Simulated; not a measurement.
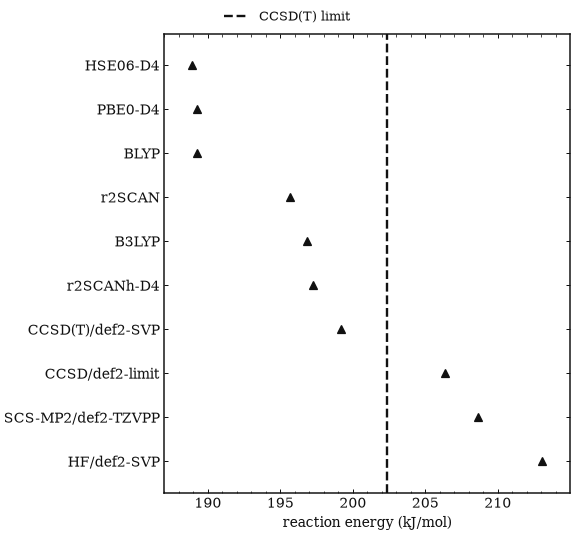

Electronic reaction energy of AlSiH₅SO₂ ([OH][Al]([SH])[O][SiH3]) + C₂H₈SSi (CCS[SiH3]) → CH₅AlOS ([CH3][Al]([OH])[SH]) + CH₈OSSi₂ ([SiH3]OCS[SiH3]) (SMILES in brackets) at several levels (functionals in def2-TZVPP unless a basis is named), isolated molecules at PBE0-D4 triple-zeta geometries, minima by their frequencies, no zero-point or thermal terms. The line is frozen-core CCSD(T) at the basis limit (MP2 extrapolated from triple and quadruple zeta, plus CCSD(T) less MP2 in a smaller set). No dispersion term is added to BLYP, r2SCAN and B3LYP. The distance of CCSD(T)/def2-SVP, SCS-MP2/def2-TZVPP and HF/def2-SVP to the limit includes basis error.

### What do zero-point energy and temperature add?

Zero-point change −6.1 kJ/mol; at 298.15 K and 1 bar the CCSD(T) limit plus thermal terms gives an enthalpy of reaction of 196.6 and a free energy of 197.6 kJ/mol (harmonic PBE0-D4 modes, ideal gas).

### Which level comes closest to the line (CCSD(T) limit), and which misses most?

Closest CCSD(T)/def2-SVP (199.2 kJ/mol), against 202.3 kJ/mol; farthest HSE06-D4 (188.9 kJ/mol).

Caveats: one conformer of each flexible molecule.
